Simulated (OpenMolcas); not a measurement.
**C2H3In (SMILES C#[C][InH2]), step by step**

We compute a series of 13 runs (HF/ANO-RCC-VDZP, CASSCF(8,8)/ANO-RCC-VDZP, CASPT2(8,8)/ANO-RCC-VDZP, MC-PDFT[tOPBE](8,8)/ANO-RCC-VDZP, CASPT2[IPEA 0.5](8,8)/ANO-RCC-VDZP, CASPT2[IPEA 0](8,8)/ANO-RCC-VDZP, CASPT2[IPEA 0](7,8)/ANO-RCC-VDZP, MC-PDFT[tLSDA](8,8)/ANO-RCC-VDZP) of C2H3In. 

The calculation is run with OpenMolcas 26.06.

2 further runs of the same task are left out: 2 set aside as unsound or not needed.

## (1) The system as given

The species is C2H3In (6 atoms), meant as a singlet with charge 0. As SMILES, `C#[C][InH2]`. The coordinates come from a PBE0-D4/def2-TZVP relaxation.

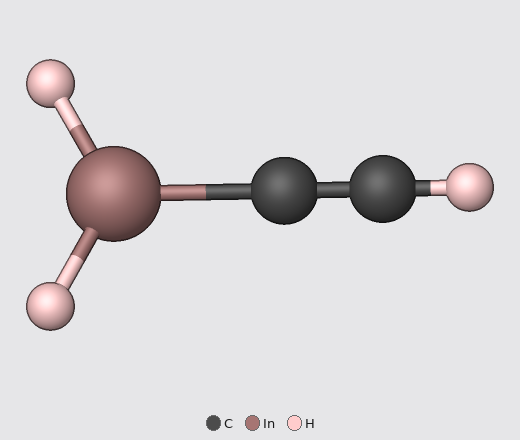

Viewed from a chosen angle; carbon dark grey, indium brown, hydrogen pink.

## (2) A single-point energy at HF/ANO-RCC-VDZP (DKH2, RICD fitting) (run 1)

Input file coord.xyz:

```xyz
6

C     -0.186600    -1.928000     0.015100
C     -0.070400    -0.723400     0.005900
In     0.131900     1.363900    -0.010600
H     -0.289000    -2.989600     0.023300
H      0.673500     2.081500    -1.468800
H     -0.259400     2.195500     1.435000
```

Input file step1.inp:

```
&GATEWAY
Coord = coord.xyz
Basis = ANO-RCC-VDZP
Group = NoSym
RICD
&SEWARD
&SCF
PrOrbitals = 0
```

On the command line:

```sh
$ export MOLCAS_MEM=1860
$ pymolcas step1.inp > step1.log
```

What it wrote:

```text
--- Start Module: gateway ---
[...]
--- Stop Module: gateway /rc=_RC_ALL_IS_WELL_ ---
[...]
--- Start Module: seward ---
[...]
      Basis functions           86
--- Stop Module: seward /rc=_RC_ALL_IS_WELL_ ---
[...]
--- Start Module: scf ---
[...]
       Convergence after  12 Iterations
[...]
::    Total SCF energy                              -5954.5145811266
[...]
      Total spin, S                                     0.0000000000
[...]
      Total electronic charge=   64.000000
      Total            charge=   -0.000000
[...]
      Dipole Moment (debye):
      Origin of the operator (angstrom)=    0.0859    0.8892   -0.0069
                   X=  2.6578E-02               Y=  2.7038E-01               Z= -1.7513E-03           Total=  2.7169E-01
      Quadrupole Moment (debye*angstrom):
[...]
--- Stop Module: scf /rc=_RC_ALL_IS_WELL_ ---
[...]
```

Wall time 26 s (1 thread of AMD EPYC 7R43 (Zen 3), shared host); peak memory 0.37 GiB.

## (3) The excited states at CASSCF(8,8)/ANO-RCC-VDZP (DKH2, RICD fitting, 3 states averaged) (run 2)

coord.xyz is that of step 2.

Input file step2.input:

```
>>> EXPORT MOLCAS_PRINT=2
&GATEWAY
Coord = coord.xyz
Basis = ANO-RCC-VDZP
Group = NoSym
RICD
&SEWARD
&RASSCF
FileOrb = $CurrDir/step1.ScfOrb
Spin = 1
Nactel = 8 0 0
Inactive = 28
Ras2 = 8
CIRoot = 3 3 1
OrbListing = NoCore
```

On the command line:

```sh
$ export MOLCAS_MEM=1860
$ pymolcas step2.input > step2.log
```

What it wrote:

```text
--- Start Module: gateway ---
[...]
--- Stop Module: gateway /rc=_RC_ALL_IS_WELL_ ---
[...]
--- Start Module: seward ---
[...]
      Basis functions           86
--- Stop Module: seward /rc=_RC_ALL_IS_WELL_ ---
[...]
--- Start Module: rasscf ---
[...]
      Number of active orbitals                  8
[...]
      Spin quantum number                      0.0
[...]
      Active orbitals                            8
[...]
      Number of CSFs                          1764
[...]
      Number of root(s) required                 3
[...]
      Convergence after101 iterations
[...]
      printout of CI-coefficients larger than  0.05 for root  1
      energy=   -5954.595836
      conf/sym  11111111     Coeff  Weight
             1  22220000  -0.94185 0.88707
             6  22u2d000   0.16396 0.02688
            16  u22200d0   0.09846 0.00969
            20  22200200   0.11971 0.01433
            35  22ud0u0d  -0.09586 0.00919
            52  u22d0ud0  -0.05657 0.00320
[...]
      Natural orbitals and occupation numbers for root  1
      sym 1:   1.971853   1.999346   1.933542   1.935608   0.003850   0.066640   0.024373   0.064789
      Natural orbitals and occupation numbers for root  2
      sym 1:   1.962849   1.989147   1.946699   0.992105   0.998066   0.030361   0.023870   0.056903
      Natural orbitals and occupation numbers for root  3
      sym 1:   1.959311   1.998603   1.216949   1.922386   0.764898   0.082111   0.023532   0.032210
      ************************************************************************************************************************
      *                                                    Final results                                                     *
[...]
::    RASSCF root number  1 Total energy:  -5954.59583604
::    RASSCF root number  2 Total energy:  -5954.41472744
::    RASSCF root number  3 Total energy:  -5954.38894321
[...]
      Total electronic charge=   64.000000
      Total            charge=   -0.000000
[...]
      Dipole Moment (debye):
      Origin of the operator (angstrom)=    0.0859    0.8892   -0.0069
                   X= -7.5850E-01               Y= -7.8364E+00               Z=  6.1868E-02           Total=  7.8732E+00
      Quadrupole Moment (debye*angstrom):
[...]
--- Stop Module: rasscf /rc=_RC_ALL_IS_WELL_ ---
[...]
```

It took 86 s on 1 thread of AMD EPYC 7R43 (Zen 3), shared host; peak memory 0.36 GiB.

The roots found:

| excited state | energy (eV) |
| --- | --- |
| 1 | 4.928 |
| 2 | 5.630 |

Runs 3 to 6 aren't shown in full; the table further down has their settings and results.

## (4) The doublet cation: the energy at CASPT2[IPEA 0](7,8)/ANO-RCC-VDZP (DKH2, RICD fitting, ipea shift 0 Eh, pt2 variant SS) (run 7)

Input file step7.inp:

```
&GATEWAY
  Coord
  6
  angstrom
  C       -0.186600      -1.928000       0.015100
  C       -0.070400      -0.723400       0.005900
  In       0.131900       1.363900      -0.010600
  H       -0.289000      -2.989600       0.023300
  H        0.673500       2.081500      -1.468800
  H       -0.259400       2.195500       1.435000
  Basis
  ANO-RCC-VDZP
  Group
  NoSym
  RICD

&SEWARD

&RASSCF
  FileOrb
  $CurrDir/step2.RasOrb
  Spin
  2
  Nactel
  7 0 0
  Inactive
  28
  Ras2
  8
  OrbListing
  NoCore

&CASPT2
  IPEA
  0
```

On the command line:

```sh
$ export MOLCAS_MEM=1860
$ pymolcas step7.inp > step7.log
```

What it wrote:

```text
--- Start Module: gateway ---
[...]
--- Stop Module: gateway /rc=_RC_ALL_IS_WELL_ ---
[...]
      Basis functions           86
[...]
--- Start Module: rasscf ---
[...]
      Number of active orbitals                  8
[...]
      Spin quantum number                      0.5
[...]
      Active orbitals                            8
[...]
      Number of CSFs                          2352
[...]
      Number of root(s) required                 1
[...]
      Convergence after 50 iterations
[...]
      printout of CI-coefficients larger than  0.05 for root  1
      energy=   -5954.287372
      conf/sym  11111111     Coeff  Weight
             1  222u0000  -0.96987 0.94064
            82  22u00u0d   0.10796 0.01166
           132  220u0002  -0.13021 0.01695
           145  2uduu00d  -0.05069 0.00257
           205  022u0020  -0.05197 0.00270
      Natural orbitals and occupation numbers for root  1
      sym 1:   1.971573   1.983908   1.941207   0.985311   0.015401   0.026062   0.016490   0.060047
      ************************************************************************************************************************
      *                                                    Final results                                                     *
[...]
::    RASSCF root number  1 Total energy:  -5954.28737192
[...]
      Total electronic charge=   63.000000
      Total            charge=    1.000000
[...]
      Dipole Moment (debye):
      Origin of the operator (angstrom)=    0.0859    0.8892   -0.0069
                   X= -7.4756E-01               Y= -7.7270E+00               Z=  6.0889E-02           Total=  7.7633E+00
      Center of Charge (angstrom)
[...]
--- Stop Module: rasscf /rc=_RC_ALL_IS_WELL_ ---
[...]
--- Start Module: caspt2 ---
[...]
      E2 (Variational):          -0.5279992498
      Total energy:           -5954.8153711679
[...]
      Reference weight:           0.86589
[...]
::    CASPT2 Root  1     Total energy:  -5954.81537117
[...]
--- Stop Module: caspt2 /rc=_RC_ALL_IS_WELL_ ---
[...]
```

It took 49 s on 1 thread of AMD EPYC 7R43 (Zen 3), shared host; peak memory 0.37 GiB.

Runs 8 to 12 aren't shown in full; the table further down has their settings and results.

## (5) A calculation of the kind “spin-orbit” at CASPT2[IPEA 0](8,8)/ANO-RCC-VDZP (DKH2, RICD fitting, ipea shift 0 Eh, pt2 variant SS, 3 states averaged, second multiplicity 3) (run 13)

coord.xyz is that of step 3.

Input file step13.inp:

```
>>> EXPORT MOLCAS_PRINT=2

&GATEWAY
  COORD
  coord.xyz
  BASIS
  ANO-RCC-VDZP
  GROUP
  NoSym
  RICD
  AMFI
  ANGMOM
  0.0 0.0 0.0

&SEWARD

&RASSCF
  FILEORB
  $CurrDir/step2.RasOrb
  SPIN
  1
  NACTEL
  8 0 0
  INACTIVE
  28
  RAS2
  8
  CIROOT
  3 3 1
  ORBLISTING
  NoCore

&CASPT2
  MULTISTATE
  all
  NOMULTISTATE
  IPEA
  0
  IMAGINARY
  0.1
>>> COPY $Project.JobMix JOB001

&RASSCF
  FILEORB
  $CurrDir/step2.RasOrb
  SPIN
  3
  NACTEL
  8 0 0
  INACTIVE
  28
  RAS2
  8
  CIROOT
  3 3 1
  ORBLISTING
  NoCore

&CASPT2
  MULTISTATE
  all
  NOMULTISTATE
  IPEA
  0
  IMAGINARY
  0.1
>>> COPY $Project.JobMix JOB002

&RASSI
  NROFJOBIPHS
  2 all
  SPINORBIT
  EJOB
  SOCOUPLING
  10
```

On the command line:

```sh
$ export MOLCAS_MEM=1860
$ pymolcas step13.inp > step13.log
```

What it wrote:

```text
--- Start Module: gateway ---
[...]
      Basis functions           86
[...]
      Number of active orbitals                  8
[...]
      Spin quantum number                      0.0
[...]
      Active orbitals                            8
[...]
      Number of CSFs                          1764
[...]
      Number of root(s) required                 3
[...]
      Convergence after  8 iterations
[...]
      Natural orbitals and occupation numbers for root  1
      sym 1:   1.971853   1.999346   1.933545   1.935610   0.003849   0.066638   0.024372   0.064786
      Natural orbitals and occupation numbers for root  2
      sym 1:   1.962848   1.989128   1.946701   0.992116   0.998063   0.030366   0.023873   0.056905
      Natural orbitals and occupation numbers for root  3
      sym 1:   1.959312   1.998602   1.216948   1.922383   0.764901   0.082114   0.023531   0.032209
      ************************************************************************************************************************
      *                                                    Final results                                                     *
[...]
::    RASSCF root number  1 Total energy:  -5954.59583763
::    RASSCF root number  2 Total energy:  -5954.41472656
[...]
      Convergence after 52 iterations
[...]
      Natural orbitals and occupation numbers for root  1
      sym 1:   1.982165   1.969605   1.000916   1.929925   0.982236   0.074692   0.033952   0.026509
      Natural orbitals and occupation numbers for root  2
      sym 1:   1.975645   1.939718   1.941041   1.005170   0.993757   0.048613   0.032268   0.063788
      Natural orbitals and occupation numbers for root  3
      sym 1:   1.952127   1.028023   1.927958   1.893203   0.988749   0.078280   0.049237   0.082423
      ************************************************************************************************************************
      *                                                    Final results                                                     *
[...]
      Total electronic charge=   64.000000
      Total            charge=   -0.000000
[...]
      Dipole Moment (debye):
      Origin of the operator (angstrom)=    0.0859    0.8892   -0.0069
                   X= -6.7890E-01               Y= -5.8361E-01               Z=  1.9218E+00           Total=  2.1201E+00
      Quadrupole Moment (debye*angstrom):
[...]
::    SO-RASSI State    9     Total energy:   -5954.98813762583177
::    SO-RASSI State   10     Total energy:   -5954.98813477324438
::    SO-RASSI State   11     Total energy:   -5954.98812288607769
::    SO-RASSI State   12     Total energy:   -5954.97894962840201
[...]
```

Run time: 91 s. Hardware: 1 thread of AMD EPYC 7R43 (Zen 3), shared host; peak memory 0.37 GiB.

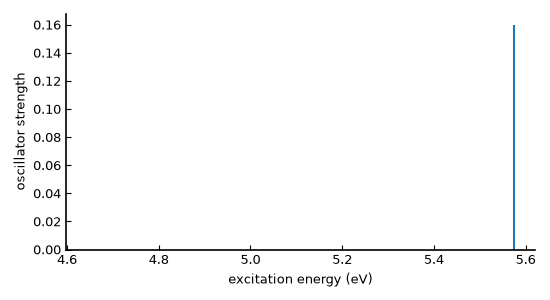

Vertical excitations as sticks.

The roots found:

| excited state | energy (eV) | strength | label |
| --- | --- | --- | --- |
| 1 | 4.644 | 0.0000 | triplet |
| 2 | 4.666 | 0.0000 | triplet |
| 3 | 4.897 | 0.0000 | singlet |
| 4 | 5.325 | 0.0000 | triplet |
| 5 | 5.574 | 0.1600 | singlet |

## (6) The series

| run | level | starting guess | imaginary shift | partner | energy (Eh) | dipole moment (D) of the reference | wall time |
| --- | --- | --- | --- | --- | --- | --- | --- |
| 1 | HF/ANO-RCC-VDZP (DKH2, RICD fitting) | – | – | base | -5954.514581 | 0.27 | 26 s |
| 2 | CASSCF(8,8)/ANO-RCC-VDZP (DKH2, RICD fitting, 3 states averaged) | orbitals of step 1 | – | base | -5954.595836 | 0.15 | 86 s |
| 3 | CASPT2(8,8)/ANO-RCC-VDZP (DKH2, RICD fitting, ipea shift 0.25 Eh, pt2 variant XMS, 3 states averaged) | orbitals of step 2 | 0.3 | base | -5955.188099 | 0.15 | 47 s |
| 4 | MC-PDFT[tOPBE](8,8)/ANO-RCC-VDZP (DKH2, RICD fitting, 3 states averaged) | orbitals of step 2 | – | base | -5959.643508 | 0.15 | 39 s |
| 5 | CASPT2[IPEA 0.5](8,8)/ANO-RCC-VDZP (DKH2, RICD fitting, PCM benzene, ipea shift 0.5 Eh, pt2 variant MS, 3 states averaged) | orbitals of step 2 | 0.2 | base | -5955.183230 | 0.23 | 1.7 min |
| 6 | CASPT2[IPEA 0](8,8)/ANO-RCC-VDZP (DKH2, RICD fitting, casscf thresholds set, ipea shift 0 Eh, pt2 variant XDW, 3 states averaged) | orbitals of step 2 | 0.3 | base | -5955.190283 | 0.15 | 47 s |
| 7 | CASPT2[IPEA 0](7,8)/ANO-RCC-VDZP (DKH2, RICD fitting, ipea shift 0 Eh, pt2 variant SS) | orbitals of step 2 | – | cation | -5954.815371 | – | 49 s |
| 8 | CASSCF(8,8)/ANO-RCC-VDZP (DKH2, RICD fitting, 3 states averaged) | orbitals of step 2 | – | base | -5954.595838 | 0.15 | 33 s |
| 9 | MC-PDFT[tLSDA](8,8)/ANO-RCC-VDZP (DKH2, RICD fitting, 3 states averaged) | orbitals of step 2 | – | base | -5952.435025 | – | 35 s |
| 10 | CASPT2(8,8)/ANO-RCC-VDZP (DKH2, RICD fitting, ipea shift 0.25 Eh, pt2 variant XMS, real shift 0.2 Eh, 3 states averaged) | orbitals of step 2 | – | In3–H6 1.88 Å | -5955.178567 | 0.47 | 42 s |
| 11 | CASPT2(8,8)/ANO-RCC-VDZP (DKH2, RICD fitting, ipea shift 0.25 Eh, pt2 variant XMS, 3 states averaged) | orbitals of step 2 | – | base | -5955.188275 | 0.15 | 42 s |
| 12 | CASSCF(8,8)/ANO-RCC-VDZP (DKH2, RICD fitting, 3 states averaged, root 1) | orbitals of step 2 | – | base | -5954.595838 | 0.15 | 53 s |
| 13 | CASPT2[IPEA 0](8,8)/ANO-RCC-VDZP (DKH2, RICD fitting, ipea shift 0 Eh, pt2 variant SS, 3 states averaged, second multiplicity 3) | orbitals of step 2 | 0.1 | base | -5955.183814 | – | 91 s |

## (7) Summary of results

| quantity | value |
| --- | --- |
| run 13, CASPT2[IPEA 0](8,8)/ANO-RCC-VDZP: energy of the lowest of 6 roots | -5955.18381 Eh |
| run 13, CASPT2[IPEA 0](8,8)/ANO-RCC-VDZP: lowest excitation energy within this active space | 4.64 eV |

All runs together took 12 min, the longest 1.7 min.
